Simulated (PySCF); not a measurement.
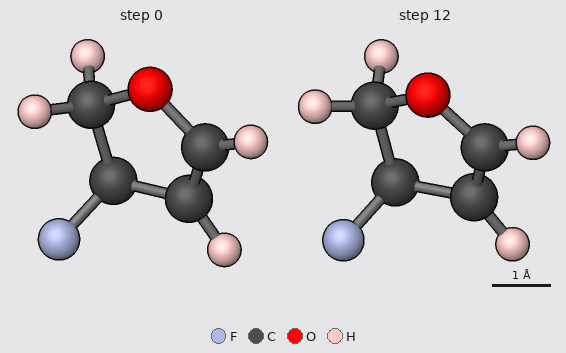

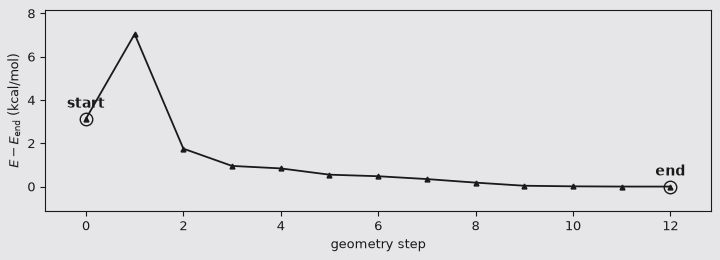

First and last geometry of a relaxation of C4H5FO, with the history of the run. A ball-and-stick model, seen at a tilt.

The start comes from GFN2-xTB. Its atoms were then displaced at random by about 0.01 Å.

All numbers below come from PBE0-D3(BJ)/def2-SVP geometry optimisation, gas phase in PySCF 2.14.0, density-fitted response routines. 

What do the curves and the structures tell?

Answer. It converged. The atom that moves furthest after the best rigid fit is an H atom (0.19 Å). By element the largest moves are H 0.19 Å, O 0.17 Å, F 0.16 Å, C 0.07 Å. Some distances before and after: C–H 1.045 → 1.091 Å, C–O 1.382 → 1.344 Å, C–H 1.084 → 1.102 Å, C–C 1.545 → 1.528 Å. Bond angles that change, for instance: C–C–H 133.2° → 129.7°, C–C–C 110.9° → 107.4°, C–C–O 112.2° → 115.5°. Over 12 geometry steps the energy falls by 3.13 kcal/mol.

Run time: the PBE0-D3(BJ)/def2-SVP geometry optimisation behind this (11 atoms in its input) needed 25 s of wall time on one thread of AMD EPYC 9R45, with a peak memory of 0.46 GiB. The host was shared with other jobs.
